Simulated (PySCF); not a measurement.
# SnI: changing the method

Aim: see what other levels and later steps give for SnI.

Computed with PySCF 2.14.0. Level: each script names its method and basis.

1 further run of the same task is left out (for a known fault of the program).

## 1. Starting geometry

SnI: 2 atoms, charge 0, spin multiplicity 2.

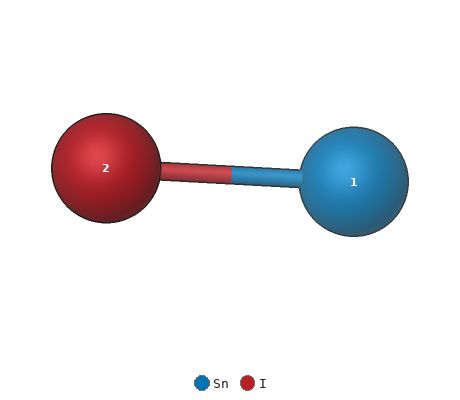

Start geometry, drawn with tin blue, iodine red; atoms are numbered from 1 in the order of the file.

## 2. The base run

Input file input.py:

```python
from pyscf import gto, scf, mp

mol = gto.M(
    atom='Sn 0 0 0; I 0 0 2.66',
    basis='def2-svp',
    ecp={'Sn': 'def2-svp', 'I': 'def2-svp'},
    charge=0,
    spin=1,
    verbose=4,
)
mf = scf.UHF(mol)
mf.kernel()
mp.MP2(mf, frozen=8).kernel()
mf.dip_moment()
print('orbital energies (hartree):', [e[max(0, n-3):n+3].round(4) for e, n in zip(mf.mo_energy, mol.nelec)])
```

On the command line:

```
$ OMP_NUM_THREADS=1 python input.py
```

The program printed:

```text
PySCF version 2.14.0

[INPUT] verbose = 4
[INPUT] num. atoms = 2
[INPUT] num. electrons = 47
[INPUT] charge = 0
[INPUT] spin (= nelec alpha-beta = 2S) = 1
[INPUT] symmetry False subgroup None
[INPUT] Mole.unit = angstrom
[INPUT] Symbol           X                Y                Z      unit          X                Y                Z       unit  Magmom
[INPUT]  1 Sn     0.000000000000   0.000000000000   0.000000000000 AA    0.000000000000   0.000000000000   0.000000000000 Bohr   0.0
[INPUT]  2 I      0.000000000000   0.000000000000   2.660000000000 AA    0.000000000000   0.000000000000   5.026671491343 Bohr   0.0

nuclear repulsion = 109.416340603759
number of shells = 20
number of NR pGTOs = 122
number of NR cGTOs = 52
basis = def2-svp
ecp = {'Sn': 'def2-svp', 'I': 'def2-svp'}

******** <class 'pyscf.scf.uhf.UHF'> ********
method = UHF
initial guess = minao
damping factor = 0
level_shift factor = 0
DIIS = <class 'pyscf.scf.diis.CDIIS'>
diis_start_cycle = 1
diis_space = 8
diis_damp = 0
SCF conv_tol = 1e-09
SCF conv_tol_grad = None
SCF max_cycles = 50
direct_scf = True
direct_scf_tol = 1e-13
number electrons alpha = 24  beta = 23
Set gradient conv threshold to 3.16228e-05
init E= -454.428380034986

[... the frontier-level lines of each cycle are left out ...]

cycle= 1 E= -508.763878218579  delta_E= -54.3  |g|= 1.75  |ddm|=  6.8
cycle= 2 E= -509.728501573969  delta_E= -0.965  |g|= 0.802  |ddm|= 4.12
cycle= 3 E= -510.033479425631  delta_E= -0.305  |g|= 0.141  |ddm|= 1.21
cycle= 4 E= -510.048092382171  delta_E= -0.0146  |g|= 0.0349  |ddm|= 0.298
cycle= 5 E= -510.049387880331  delta_E= -0.0013  |g|= 0.0097  |ddm|= 0.0725
cycle= 6 E= -510.049598848298  delta_E= -0.000211  |g|= 0.00294  |ddm|= 0.0338
cycle= 7 E= -510.04962546925  delta_E= -2.66e-05  |g|= 0.00116  |ddm|= 0.0124
cycle= 8 E= -510.049630066866  delta_E= -4.6e-06  |g|= 0.000375  |ddm|= 0.00553
cycle= 9 E= -510.049630533136  delta_E= -4.66e-07  |g|= 0.000138  |ddm|= 0.00172
cycle= 10 E= -510.049630614587  delta_E= -8.15e-08  |g|= 7.17e-05  |ddm|= 0.000741
cycle= 11 E= -510.049630643607  delta_E= -2.9e-08  |g|= 2.73e-05  |ddm|= 0.000568
cycle= 12 E= -510.049630647646  delta_E= -4.04e-09  |g|= 9.65e-06  |ddm|= 0.000233
cycle= 13 E= -510.049630648021  delta_E= -3.75e-10  |g|= 3.79e-06  |ddm|= 6.5e-05
Extra cycle  E= -510.049630648057  delta_E= -3.51e-11  |g|= 2.37e-06  |ddm|= 1.04e-05
converged SCF energy = -510.049630648057  <S^2> = 0.76199444  2S+1 = 2.0119587

******** <class 'pyscf.mp.ump2.UMP2'> ********
nocc = (np.int64(16), np.int64(15)), nmo = (44, 44)
frozen orbitals 8
E(UMP2) = -510.236247074578  E_corr = -0.186616426521316
E(SCS-UMP2) = -510.225495756513  E_corr = -0.175865108456028
E_corr(same-spin) = -0.0554706961956361
E_corr(oppo-spin) = -0.13114573032568
Dipole moment(X, Y, Z, Debye):  0.00000, -0.00000, -2.48153
orbital energies (hartree): [array([-0.3732, -0.3726, -0.2628, -0.017 ,  0.0719,  0.2424]), array([-0.3732, -0.3667, -0.3575, -0.0029,  0.0359,  0.0854])]
```

It took 1.4 s on 1 thread of Arm Neoverse V1, shared host; peak memory 0.13 GiB.

In short: E(SCF) = -510.049631 Eh, 13 cycles, E(MP2) − E(SCF) = -0.18662 Eh, ⟨S²⟩ = 0.762, μ = 2.48 D (of the SCF density).

The bond length is a typed value, not an optimised one.

## 3. SCF alone

Variant 1 changes step after the SCF: mp2 → none.

input.py, as its differences from that of step 2:

```diff
@@ -1,2 +1,2 @@
-from pyscf import gto, scf, mp
+from pyscf import gto, scf
 
@@ -12,3 +12,2 @@
 mf.kernel()
-mp.MP2(mf, frozen=8).kernel()
 mf.dip_moment()
```

On the command line:

```
$ OMP_NUM_THREADS=1 python input.py
```

The program printed:

```text
PySCF version 2.14.0

[INPUT] verbose = 4
[INPUT] num. atoms = 2
[INPUT] num. electrons = 47
[INPUT] charge = 0
[INPUT] spin (= nelec alpha-beta = 2S) = 1
[INPUT] symmetry False subgroup None
[INPUT] Mole.unit = angstrom
[INPUT] Symbol           X                Y                Z      unit          X                Y                Z       unit  Magmom
[INPUT]  1 Sn     0.000000000000   0.000000000000   0.000000000000 AA    0.000000000000   0.000000000000   0.000000000000 Bohr   0.0
[INPUT]  2 I      0.000000000000   0.000000000000   2.660000000000 AA    0.000000000000   0.000000000000   5.026671491343 Bohr   0.0

nuclear repulsion = 109.416340603759
number of shells = 20
number of NR pGTOs = 122
number of NR cGTOs = 52
basis = def2-svp
ecp = {'Sn': 'def2-svp', 'I': 'def2-svp'}

******** <class 'pyscf.scf.uhf.UHF'> ********
method = UHF
initial guess = minao
damping factor = 0
level_shift factor = 0
DIIS = <class 'pyscf.scf.diis.CDIIS'>
diis_start_cycle = 1
diis_space = 8
diis_damp = 0
SCF conv_tol = 1e-09
SCF conv_tol_grad = None
SCF max_cycles = 50
direct_scf = True
direct_scf_tol = 1e-13
number electrons alpha = 24  beta = 23
Set gradient conv threshold to 3.16228e-05
init E= -454.428380034986

[... the frontier-level lines of each cycle are left out ...]

cycle= 1 E= -508.763878218579  delta_E= -54.3  |g|= 1.75  |ddm|=  6.8
cycle= 2 E= -509.728501573969  delta_E= -0.965  |g|= 0.802  |ddm|= 4.12
cycle= 3 E= -510.033479425631  delta_E= -0.305  |g|= 0.141  |ddm|= 1.21
cycle= 4 E= -510.048092382171  delta_E= -0.0146  |g|= 0.0349  |ddm|= 0.298
cycle= 5 E= -510.049387880331  delta_E= -0.0013  |g|= 0.0097  |ddm|= 0.0725
cycle= 6 E= -510.049598848298  delta_E= -0.000211  |g|= 0.00294  |ddm|= 0.0338
cycle= 7 E= -510.04962546925  delta_E= -2.66e-05  |g|= 0.00116  |ddm|= 0.0124
cycle= 8 E= -510.049630066866  delta_E= -4.6e-06  |g|= 0.000375  |ddm|= 0.00553
cycle= 9 E= -510.049630533136  delta_E= -4.66e-07  |g|= 0.000138  |ddm|= 0.00172
cycle= 10 E= -510.049630614587  delta_E= -8.15e-08  |g|= 7.17e-05  |ddm|= 0.000741
cycle= 11 E= -510.049630643607  delta_E= -2.9e-08  |g|= 2.73e-05  |ddm|= 0.000568
cycle= 12 E= -510.049630647646  delta_E= -4.04e-09  |g|= 9.65e-06  |ddm|= 0.000233
cycle= 13 E= -510.049630648021  delta_E= -3.75e-10  |g|= 3.79e-06  |ddm|= 6.5e-05
Extra cycle  E= -510.049630648057  delta_E= -3.51e-11  |g|= 2.37e-06  |ddm|= 1.04e-05
converged SCF energy = -510.049630648057  <S^2> = 0.76199444  2S+1 = 2.0119587
Dipole moment(X, Y, Z, Debye):  0.00000, -0.00000, -2.48153
orbital energies (hartree): [array([-0.3732, -0.3726, -0.2628, -0.017 ,  0.0719,  0.2424]), array([-0.3732, -0.3667, -0.3575, -0.0029,  0.0359,  0.0854])]
```

It took 1.1 s on 1 thread of Arm Neoverse V1, shared host.

Outcome: E(SCF) = -510.049631 Eh (no change), 13 cycles, ⟨S²⟩ = 0.762, μ = 2.48 D.

[end of part 1 of 3]
